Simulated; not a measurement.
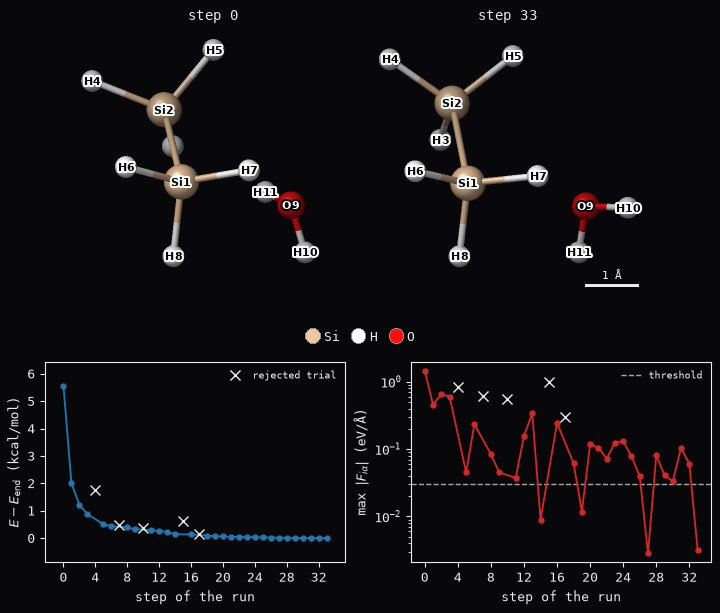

First and last geometry of a relaxation of Si$_{2}$H$_{8}$O, with the history of the run. The picture is a ball-and-stick view, seen from a free direction.

The run was meant to prepare an end point of a later path (reaction) calculation, from a guessed geometry; whether the relaxed structure still is that end point isn't judged here.

Theory: RHF/6-31G*.

Input file:
```yaml
crystal:
  periodic: [false, false, false]
  atoms:
    - { symbol: Si, position_ang: [0.331374, -0.048292, 0.094587] }
    - { symbol: Si, position_ang: [0.180761, -0.02259, 2.352635] }
    - { symbol: H, position_ang: [-0.912671, -0.894443, 2.857651] }
    - { symbol: H, position_ang: [1.423801, -0.530322, 2.983297] }
    - { symbol: H, position_ang: [-0.067396, 1.3401, 2.877144] }
    - { symbol: H, position_ang: [1.77117, -0.138667, -0.263604] }
    - { symbol: H, position_ang: [-0.187789, 1.177704, -0.533679] }
    - { symbol: H, position_ang: [-0.316465, -1.244837, -0.485089] }
    - { symbol: O, position_ang: [-2.443858, 0.224031, 0.8389] }
    - { symbol: H, position_ang: [-3.067921, -0.263141, 0.316644] }
    - { symbol: H, position_ang: [-2.400607, -0.229244, 1.696814] }
basis:
  gaussian: { orbitals: "6-31G*" }
hamiltonian:
  xc: hf
relax:
  f_tol: 0.03
  max_steps: 50
output:
  orbitals: {}
```

Launched with:
```bash
dft run input.yaml --threads 1 --pin off --max-ram 2048MiB --backend cpu --events-out ev --progress --plain --runs-dir out
```

Read the history and describe the run.

Answer. It converged. Over 28 accepted moves (33 points after the start) the energy falls by 5.55 kcal/mol. Largest force component: 1.5 eV/Å at the start, 0.0032 eV/Å at the end. The line search rejected the trial steps at points 4, 7, 10, 15, 17 of the run, counted from 0. The forces were under the threshold at step 14 (counted from 0), but the run went on from there. The atom that moves furthest after the best rigid fit is H11 (1.22 Å). Largest moves by element: H 1.22 Å, O 0.40 Å, Si 0.17 Å. Among the contacts that change: Si1–Si2 2.263 → 2.355 Å, O9–H11 0.971 → 0.948 Å, Si1–H7 1.472 → 1.479 Å, Si1–H6 1.486 → 1.482 Å. Bond angles that change, for instance: Si2–Si1–H6 107.8° → 110.6°, H3–Si2–H5 107.2° → 109.6°, H7–Si1–H8 110.6° → 108.5°. Cost: 42 s on 1 thread of Arm Neoverse V1, on a shared host, peak memory 0.12 GiB.

| step | E − E(0), kcal/mol | largest force component, eV/Å | note |
| --- | --- | --- | --- |
| 0 | 0.00 | 1.4505 |  |
| 1 | -3.54 | 0.4560 |  |
| 2 | -4.34 | 0.6525 |  |
| 3 | -4.67 | 0.6034 |  |
| 4 | -3.80 | 0.8461 | rejected |
| 5 | -5.04 | 0.0452 |  |
| 6 | -5.11 | 0.2344 |  |
| 7 | -5.08 | 0.6172 | rejected |
| 8 | -5.16 | 0.0839 |  |
| 9 | -5.22 | 0.0452 |  |
| 10 | -5.19 | 0.5596 | rejected |
| 11 | -5.26 | 0.0374 |  |
| 12 | -5.29 | 0.1581 |  |
| 14 | -5.41 | 0.0090 |  |
| 15 | -4.91 | 1.0073 | rejected |
| 16 | -5.41 | 0.2451 |  |
| 17 | -5.40 | 0.2969 | rejected |
| 18 | -5.46 | 0.0614 |  |
| 20 | -5.49 | 0.1181 |  |
| 21 | -5.50 | 0.1050 |  |
| 22 | -5.51 | 0.0723 |  |
| 23 | -5.51 | 0.1244 |  |
| 25 | -5.52 | 0.0782 |  |
| 26 | -5.53 | 0.0395 |  |
| 27 | -5.53 | 0.0028 |  |
| 28 | -5.54 | 0.0810 |  |
| 29 | -5.54 | 0.0411 |  |
| 31 | -5.55 | 0.1044 |  |
| 32 | -5.55 | 0.0606 |  |
| 33 | -5.55 | 0.0032 |  |

Limits of the set-up: Hartree-Fock leaves out electron correlation.
